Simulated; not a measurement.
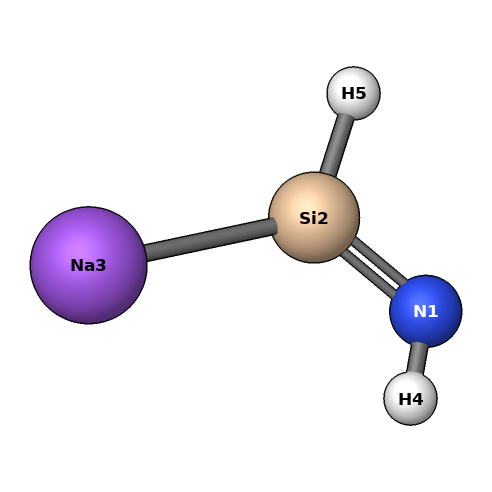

The questions are on Mulliken charges. The geometry was computed by an optimisation with PBE0-D4/def2-TZVP. No frequency run is at hand to confirm it as a minimum. Method: RKS PBE0-D4/def2-TZVP.

Question: Which atom carries the highest charge (most positive or least negative)?

Answer: Na3 (0.37 e).

Question: And the lowest?

Answer: N1 (−0.54 e).

Give the Mulliken charges atom by atom.

| atom | value (e) |
| --- | --- |
| N1 | −0.54 |
| Si2 | 0.03 |
| Na3 | 0.37 |
| H4 | 0.19 |
| H5 | −0.05 |

Mulliken values depend strongly on the basis set and can even reverse the polarity of a bond.

Timing: the PBE0-D4/def2-TZVP relaxation behind this (5 atoms in its input) took 15 s of wall time on 2 threads of Arm Neoverse V1. The host was shared with other jobs. The program was a development build.
